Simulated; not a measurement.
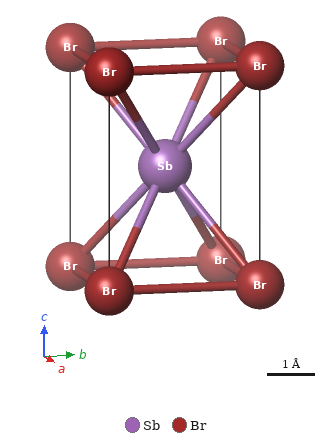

*The structure (ball-and-stick view of the cell of the calculation, seen slightly off an axis).*

Single-point calculation, with input and output: SbBr

SbBr (P4/mmm, 2 atoms in the cell), computed with DFT, PBE, dispersion d4, plane waves, PAW, no spin polarisation.

The structure was made by swapping elements on the sites of another compound; it need not be a known phase.

### Output
```
Engine: dft, x86_64-unknown-linux-gnu
Pseudopotentials: kind: paw
Pseudopotential: Sb, paw, valence charge 15, recommended cutoff 420 eV (normal), Sb.paw
Pseudopotential: Br, paw, valence charge 7, recommended cutoff 420 eV (normal), Br.paw
Functional definition: PBE
  parameter kappa = 0.804
  parameter beta = 0.06672455060314922
  exchange = pbe_x(kappa = kappa, mu = beta*pi^2/3)
  correlation = pbe_c(beta = beta)
Crystal: 2 atoms, lattice volume = 53.770 Å³
Basis set: ecut = 420 eV, 1055 PW (Γ), exchange–correlation on 48×48×64 points (8 copies of the dense FFT grid, shifted against one another)
Bands: 15, of which v1, the nominal top of the filled ones, is band 11 counted from 1 (10 counted from 0)
Symmetry: 16 space group operations
Space group: P4/mmm (ITA 123), of the structure as read, at distance tolerance 3.8e-5 Å
k-points: 315 of 3072
Non-local potential: Sb, projectors of the file, l = 0: 2, l = 1: 2, l = 2: 2, l = 3: 2
Non-local potential: Br, projectors of the file, l = 0: 2, l = 1: 2, l = 2: 2
PAW form: soft (Blöchl's): semilocal exchange-correlation on the pseudo side does not see the compensation charge
PAW one-centre angular grid: Sb, 590 points (default); XC on 64 Gauss nodes
PAW one-centre angular grid: Br, 110 points (default); XC on 64 Gauss nodes
Initial density: superposition of atomic densities (neutral atoms: chi_scale 0, normalization atom), corrected by the library's trained network
Initial wavefunctions: pseudopotential atomic-orbital guess
Functional: x = pbe(κ = 0.804, μ = 0.2195149727645171), c = pbe(β = 0.06672455060314922)
SCF iter   1: F=—  HF=-9268.125649 eV  |F-HF|=—  |Δ(HF+E_count)|=         —  Δρ=2.96e-3  dr2=1.45e-2  ethr=1.77e-3  ⟨swp⟩=5.8  Hψ=26522  notcnv=0
preconditioner: auto → Kerker (q_TF=auto, 2.351 Å⁻¹)  [metal: Δε(μ)=0.007 eV  Ē_g=10.398 eV  σ=0.100 eV  W_gap=0.04  n_scr=14 (ndim 8)  ℏωp=17.5 eV  f_vac=0.000  D(μ)=1.51/eV (n_scr^D=6)]
SCF iter   2: F=—  HF=-9268.121966 eV  |F-HF|=—  |Δ(HF+E_count)|=   3.68e-3  Δρ=1.39e-3  dr2=4.24e-3  ethr=6.58e-5  ⟨swp⟩=1.9  Hψ=7775  notcnv=0
SCF iter   3: F=—  HF=-9268.120955 eV  |F-HF|=—  |Δ(HF+E_count)|=   1.01e-3  Δρ=5.23e-4  dr2=5.50e-4  ethr=1.93e-5  ⟨swp⟩=1.6  Hψ=5622  notcnv=0
SCF iter   4: F=—  HF=-9268.120803 eV  |F-HF|=—  |Δ(HF+E_count)|=   1.53e-4  Δρ=2.21e-4  dr2=4.28e-5  ethr=2.50e-6  ⟨swp⟩=2.6  Hψ=7445  notcnv=0
SCF iter   5: F=—  HF=-9268.120779 eV  |F-HF|=—  |Δ(HF+E_count)|=   2.35e-5  Δρ=9.20e-5  dr2=6.49e-6  ethr=1.94e-7  ⟨swp⟩=2.9  Hψ=8456  notcnv=0
SCF iter   6: F=—  HF=-9268.120781 eV  |F-HF|=—  |Δ(HF+E_count)|=   1.78e-6  Δρ=2.38e-5  dr2=3.61e-7  ethr=2.95e-8  ⟨swp⟩=2.1  Hψ=6704  notcnv=0
SCF iter   7: F=-9268.120781 eV  HF=-9268.120781 eV  |F-HF|=7.49e-9  |Δ(HF+E_count)|=   1.91e-7  Δρ=4.30e-6  dr2=1.24e-8  ethr=4.55e-10  ⟨swp⟩=7.1  Hψ=22707  notcnv=0
SCF 1 converged in 7 iterations: F = -9268.120781 eV  dr2 = 1.24e-8
  greatest PAW one-centre occupation: 0.996 electrons in one spin orbital (limit 2), on the Sb atom at site 0 (counted from 0), in its partial waves of l = 2
```

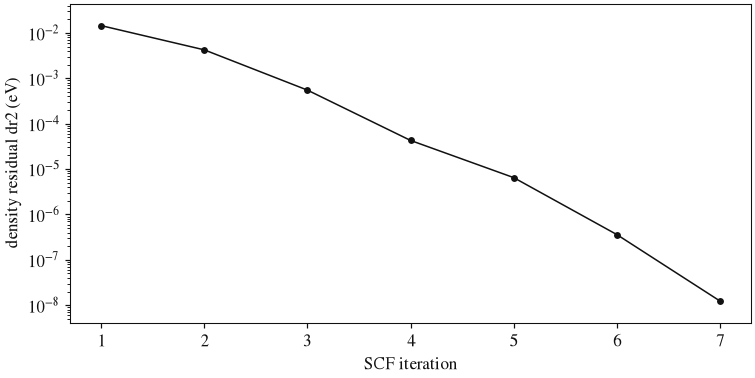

*Convergence of the self-consistent field: density residual dr2 against the SCF iteration.*

The residual falls at every step.

```
SCF converged after 7 iterations
Free energy (F): -9268.120781 eV
Harris-Foulkes:  -9268.120781 eV  (|F-HF|=7.49e-9)
Internal energy: -9268.113621 eV  (E = F + TS)
E sigma→0 (E₀):  -9268.117201 eV
Entropy (-TS):   -0.007160 eV (-3.580 meV/atom)
Fermi energy:    8.352884 eV
--- Per-component energies (eV) ---
  E_band       = -181.351537
  E_kinetic    = 338.079173
  E_local      = -1803.272758  (includes V_loc(G=0)·N_el)
  E_nonlocal   = 431.241528
  E_hartree    = 776.939610
  E_xc         = -401.552030
  E_vxc        = -198.024110  (∫ρ·V_xc dr)
  E_paw        = -6820.529086  (= ΣΔE_a)
  E_vpaw       = -503.252307  (= ΣTr[D̂ρ^β])
  E_aug_tail   = -0.000001  (compensation charges beyond the density's cutoff)
  E_ewald      = -1788.185494
  E_disp       = -0.834563  (pairwise vdW)
  E_smearing   = -0.007160  (= −TS)
  E_closure    = 0.000000  (closes the sum)
  Σ components = -9268.120781   (vs F -9268.120781, Δ=0.00e0)
--- Forces (eV/Å), atoms counted from 1 ---
  atom   1  Sb     0.00000000     0.00000000     0.00000000
  atom   2  Br     0.00000000     0.00000000     0.00000000
  max |Σ_I F_I| component: 6.16e-32 eV/Å
--- Stress (GPa, compression-positive) ---
       -2.327070       0.000000       0.000000
        0.000000      -2.327070       0.000000
        0.000000       0.000000      -2.288857
  P = ⅓ Tr σ = -2.3143 GPa (-23.143 kbar)
--- Band table (eV; the first three rows and the last of 315) ---
  k-point 0: bands = ["-21.2515", "-21.1743", "-21.1743", "-21.1009", "-21.0275", "-7.3513", "-1.4371", "3.2326", "6.7087", "6.7087", "10.7626", "11.9782", "11.9782", "12.9053", "14.1317"]
  k-point 1: bands = ["-21.2514", "-21.1743", "-21.1743", "-21.1009", "-21.0275", "-7.3387", "-1.5243", "3.3852", "6.7256", "6.7256", "10.5506", "11.9079", "11.9079", "13.0378", "14.1723"]
  k-point 2: bands = ["-21.2512", "-21.1744", "-21.1744", "-21.1009", "-21.0275", "-7.3034", "-1.7455", "3.8033", "6.7733", "6.7733", "10.0190", "11.7217", "11.7217", "13.3730", "14.2940"]
  k-point 314: bands = ["-21.2132", "-21.1931", "-21.1931", "-21.0681", "-20.9928", "-6.0014", "1.3338", "4.2169", "4.2169", "5.2242", "5.7997", "5.7997", "7.8829", "15.1660", "18.4631"]
```

The run was set up as follows.

### Input file
```yaml
crystal:
  lattice:
    - [3.3515497963, 0.0, 0.0]
    - [0.0, 3.3515497963, 0.0]
    - [0.0, 0.0, 4.7868350921]
  atoms:
    - { symbol: Sb, position: [0.5, 0.5, 0.5] }
    - { symbol: Br, position: [0.0, 0.0, 0.0] }
basis:
  ecutwfc: 420
kpoints:
  mp_grid: { grid: [16, 16, 12] }
hamiltonian:
  xc: pbe
  dispersion: d4
scf:
  occupations: { method: gaussian, width: 0.1 }
  lower_state_search: light
output:
  forces: true
  eigenvalues: true
  stress: true
```

Launched with:
```bash
dft run input.yaml --threads 1 --pin off --max-ram 2560MiB --backend cpu --events-out ev --progress --plain --runs-dir out
```

### Results in brief

- outcome: converged
- space group (tolerance 0.01 Å): P4/mmm (123)
- electrons treated: 22
- free energy: −9268.1208 eV
- Fermi energy: 8.353 eV
- gap on the k-point mesh: none (metallic)
- pressure: −2.31 GPa
- largest force (length of the vector): under 0.001 eV/Å
- hardware: 1 thread of Intel Xeon (Sapphire Rapids), 176 GiB of memory available, shared host
- wall time: 11 s
- peak memory: 0.52 GiB

Settings chosen away from the usual ones: scf.lower_state_search set to light; hamiltonian.dispersion set to d4.
